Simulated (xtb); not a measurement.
# singlet C4H6N+: levels of theory compared

Wanted: a comparison of 3 runs (GFN2-xTB, GFN0-xTB, GFN1-xTB) of singlet C4H6N+. 

Program for the calculation: xtb 6.7.1.

9 further runs of the same task are left out: 9 set aside as unsound or not needed.

### 1 The structure to begin with

The species is C4H6N+ (11 atoms), meant as a singlet with charge +1. As SMILES of the parent species, `[CH2]C#CCN`. The shape is that of a GFN2-xTB optimisation. This is one conformer, not always the lowest. That shape belongs to the parent species and isn't relaxed for this state.

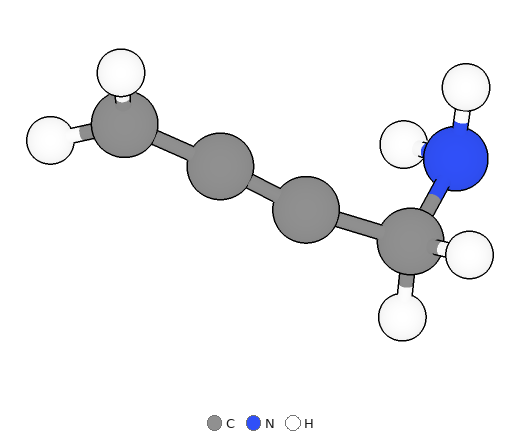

The structure, seen from a chosen angle (carbon grey, nitrogen blue, hydrogen white).

### 2 Energy and forces at GFN2-xTB (run 1)

The input, coord:

```
$coord angs
    -0.5732300     2.5213900    -0.2085200  C
    -0.2409700     1.2561400     0.1255600  C
     0.0734000     0.1339400     0.5024300  C
     0.4011700    -1.2700200     0.6688100  C
     0.3078200    -2.0191700    -0.5853100  N
    -1.5937000     2.8567700    -0.1513500  H
     0.1749300     3.2151300    -0.5483900  H
     1.4244300    -1.3759300     1.0459400  H
    -0.2831600    -1.7346500     1.3873000  H
     0.9421600    -1.6283400    -1.2746800  H
    -0.6328300    -1.9552600    -0.9617900  H
$end
```

The run is started by

```
$ xtb -c 1 --gfn 2 --grad -P 1 -- coord > out.txt
```

Log:

```text
* xtb version 6.7.1
[...]
          :  # basis functions                  26          :
[...]
          :  # electrons                        26          :
[...]
          :  Hamiltonian                  GFN2-xTB          :
[...]
          :  net charge                          1          :
          :  unpaired electrons                  0          :
[...]
   *** convergence criteria satisfied after 15 iterations ***
[...]
         ::                     SUMMARY                     ::
         :::::::::::::::::::::::::::::::::::::::::::::::::::::
         :: total energy             -13.948367507864 Eh    ::
         :: gradient norm              0.066779934695 Eh/a0 ::
         :: HOMO-LUMO gap              0.754060717473 eV    ::
         ::.................................................::
         :: SCC energy               -14.226092146042 Eh    ::
         :: -> isotropic ES            0.100946348694 Eh    ::
         :: -> anisotropic ES         -0.017342987874 Eh    ::
         :: -> anisotropic XC          0.019964017478 Eh    ::
         :: -> dispersion             -0.004208523137 Eh    ::
         :: repulsion energy           0.277724638178 Eh    ::
         :: add. restraining           0.000000000000 Eh    ::
         :: total charge               1.000000000000 e     ::
         :::::::::::::::::::::::::::::::::::::::::::::::::::::
[...]
        13        2.0000           -0.6037695             -16.4294 (HOMO)
        14        0.0000           -0.5760583             -15.6753 (LUMO)
[...]
     #   Z          covCN         q      C6AA      α(0)
     1   6 C        2.834     0.032    27.274     8.558
     2   6 C        1.962     0.048    29.858     8.824
     3   6 C        1.965     0.077    29.134     8.717
     4   6 C        3.734     0.008    20.537     6.468
     5   7 N        2.631    -0.201    25.377     7.482
     6   1 H        0.926     0.175     1.236     1.739
     7   1 H        0.926     0.175     1.237     1.739
     8   1 H        0.924     0.140     1.463     1.891
     9   1 H        0.924     0.139     1.469     1.896
    10   1 H        0.860     0.205     1.083     1.630
    11   1 H        0.860     0.204     1.085     1.631
[...]
     #   Z sym  total        # sym  WBO       # sym  WBO       # sym  WBO
 ---------------------------------------------------------------------------
     1   6 C    3.842 --     2 C    1.581     6 H    0.930     7 H    0.930
                             5 N    0.218     3 C    0.159
     2   6 C    3.984 --     3 C    2.302     1 C    1.581
     3   6 C    3.854 --     2 C    2.302     4 C    1.075     5 N    0.238
                             1 C    0.159
     4   6 C    3.953 --     3 C    1.075     5 N    0.974     9 H    0.928
                             8 H    0.926
     5   7 N    3.340 --     4 C    0.974    11 H    0.944    10 H    0.944
                             3 C    0.238     1 C    0.218
     6   1 H    0.969 --     1 C    0.930
     7   1 H    0.969 --     1 C    0.930
     8   1 H    0.980 --     4 C    0.926
     9   1 H    0.980 --     4 C    0.928
[...]
molecular dipole:
                 x           y           z       tot (Debye)
 q only:       -0.203       0.835      -0.151
   full:       -0.312       1.177      -0.340       3.212
molecular quadrupole (traceless):
[...]
          | TOTAL ENERGY              -13.948367507864 Eh   |
          | GRADIENT NORM               0.066779934695 Eh/α |
          | HOMO-LUMO GAP               0.754060717473 eV   |
           -------------------------------------------------
[...]
```

Standard error:

```text
normal termination of xtb
```

Run time: 0.039 s. Hardware: 1 thread of Intel Xeon Platinum 8488C (Sapphire Rapids), shared host.

### 3 Energy and gradient at GFN0-xTB (run 2)

The input, xtb.inp:

```
$chrg 1
$spin 0
$end
```

The input, in.coord:

```
$coord angs
    -0.5732300     2.5213900    -0.2085200  C
    -0.2409700     1.2561400     0.1255600  C
     0.0734000     0.1339400     0.5024300  C
     0.4011700    -1.2700200     0.6688100  C
     0.3078200    -2.0191700    -0.5853100  N
    -1.5937000     2.8567700    -0.1513500  H
     0.1749300     3.2151300    -0.5483900  H
     1.4244300    -1.3759300     1.0459400  H
    -0.2831600    -1.7346500     1.3873000  H
     0.9421600    -1.6283400    -1.2746800  H
    -0.6328300    -1.9552600    -0.9617900  H
$end
```

The run is started by

```
$ xtb --grad -I xtb.inp --gfn 0 --json -- in.coord | tee out.txt
```

Log, shortened:

```text
* xtb version 6.7.1
[...]
          :  # basis functions                  32          :
[...]
          :  # electrons                        26          :
[...]
 Zeroth order Hamiltonian       ...        0 min,  0.000 sec (  9.998%)
[...]
         ::                     SUMMARY                     ::
         :::::::::::::::::::::::::::::::::::::::::::::::::::::
         :: total energy             -12.885118618700 Eh    ::
         :: gradient norm              0.034810422869 Eh/a0 ::
         :: HOMO-LUMO gap              1.914456443988 eV    ::
         ::.................................................::
         :: H0 energy                -14.462053137654 Eh    ::
         :: repulsion energy           0.283577489833 Eh    ::
         :: electrostat energy         1.308272135960 Eh    ::
         :: -> Gsolv                   0.000000000000 Eh    ::
         ::    -> Gsasa                0.000000000000 Eh    ::
         ::    -> Gshift               0.000000000000 Eh    ::
         :: dispersion energy         -0.002048577920 Eh    ::
         :: short-range corr.         -0.012866528920 Eh    ::
         :: add. restraining           0.000000000000 Eh    ::
         :: total charge               1.000000000000 e     ::
         :::::::::::::::::::::::::::::::::::::::::::::::::::::
[...]
        13        2.0000           -0.4370148             -11.8918 (HOMO)
        14                         -0.3666599              -9.9773 (LUMO)
[...]
          | TOTAL ENERGY              -12.885118618700 Eh   |
          | GRADIENT NORM               0.034810422869 Eh/α |
          | HOMO-LUMO GAP               1.914456443988 eV   |
           -------------------------------------------------
[...]
```

Standard error:

```text
normal termination of xtb
```

It took 0.039 s on 1 thread of Intel Xeon Platinum 8488C (Sapphire Rapids), shared host.

### 4 Energy and gradient at GFN1-xTB (run 3)

xtb.inp is that of step 3.

The input, mol.xyz:

```xyz
11

C     -0.57323000     2.52139000    -0.20852000
C     -0.24097000     1.25614000     0.12556000
C      0.07340000     0.13394000     0.50243000
C      0.40117000    -1.27002000     0.66881000
N      0.30782000    -2.01917000    -0.58531000
H     -1.59370000     2.85677000    -0.15135000
H      0.17493000     3.21513000    -0.54839000
H      1.42443000    -1.37593000     1.04594000
H     -0.28316000    -1.73465000     1.38730000
H      0.94216000    -1.62834000    -1.27468000
H     -0.63283000    -1.95526000    -0.96179000
```

The run is started by

```
$ xtb mol.xyz --json --gfn 1 -I xtb.inp --grad | tee mol.out
```

Log:

```text
* xtb version 6.7.1
[...]
          :  # basis functions                  32          :
[...]
          :  # electrons                        26          :
[...]
          :  Hamiltonian                  GFN1-xTB          :
[...]
          :  net charge                          1          :
          :  unpaired electrons                  0          :
[...]
   *** convergence criteria satisfied after 16 iterations ***
[...]
         ::                     SUMMARY                     ::
         :::::::::::::::::::::::::::::::::::::::::::::::::::::
         :: total energy             -14.286999801869 Eh    ::
         :: gradient norm              0.062100401923 Eh/a0 ::
         :: HOMO-LUMO gap              0.847750159783 eV    ::
         ::.................................................::
         :: SCC energy               -14.553025912758 Eh    ::
         :: -> electrostatic           0.121415198292 Eh    ::
         :: repulsion energy           0.269141382627 Eh    ::
         :: dispersion energy         -0.003115271739 Eh    ::
         :: halogen bond corr.         0.000000000000 Eh    ::
         :: add. restraining           0.000000000000 Eh    ::
         :: total charge               1.000000000000 e     ::
         :::::::::::::::::::::::::::::::::::::::::::::::::::::
[...]
        13        2.0000           -0.6328724             -17.2213 (HOMO)
        14        0.0000           -0.6017182             -16.3736 (LUMO)
[...]
     #   Z sym  total        # sym  WBO       # sym  WBO       # sym  WBO
 ---------------------------------------------------------------------------
     1   6 C    3.844 --     2 C    1.574     6 H    0.949     7 H    0.949
                             5 N    0.179     3 C    0.164
     2   6 C    3.985 --     3 C    2.322     1 C    1.574
     3   6 C    3.843 --     2 C    2.322     4 C    1.076     5 N    0.205
                             1 C    0.164
     4   6 C    3.955 --     3 C    1.076     9 H    0.946     8 H    0.945
                             5 N    0.937
     5   7 N    3.212 --     4 C    0.937    11 H    0.931    10 H    0.931
                             3 C    0.205     1 C    0.179
     6   1 H    0.986 --     1 C    0.949
     7   1 H    0.986 --     1 C    0.949
     8   1 H    0.998 --     4 C    0.945
     9   1 H    0.998 --     4 C    0.946
[...]
          | TOTAL ENERGY              -14.286999801869 Eh   |
          | GRADIENT NORM               0.062100401923 Eh/α |
          | HOMO-LUMO GAP               0.847750159783 eV   |
           -------------------------------------------------
[...]
```

Standard error:

```text
normal termination of xtb
```

It took 0.042 s on 1 thread of Intel Xeon Platinum 8488C (Sapphire Rapids), shared host.

### 5 All runs side by side

```
run     level  energy (Eh)  HOMO energy (eV)  LUMO energy (eV)  HOMO–LUMO gap (eV)  wall time
  1  GFN2-xTB   -13.948368            -16.43            -15.68                0.75    0.039 s
  2  GFN0-xTB   -12.885119            -11.89             -9.98                1.91    0.039 s
  3  GFN1-xTB   -14.287000            -17.22            -16.37                0.85    0.042 s
```

### 6 What came out

| quantity | value |
| --- | --- |
| run 3: total energy | -14.28700 Eh |
| run 3: HOMO energy | -17.22 eV |
| run 3: LUMO energy | -16.37 eV |
| run 3: HOMO–LUMO gap | 0.85 eV |
| run 3: dispersion energy | -8.18 kJ/mol |
| run 3: largest force on an atom | 1.854 eV/Å |

**Reading.** The HOMO–LUMO gap runs from 0.75 eV (GFN2-xTB) to 1.91 eV (GFN0-xTB). Force-field and semi-empirical energies have zeros of their own, so their totals don't compare. All runs together took 0.12 s, the longest 0.042 s.
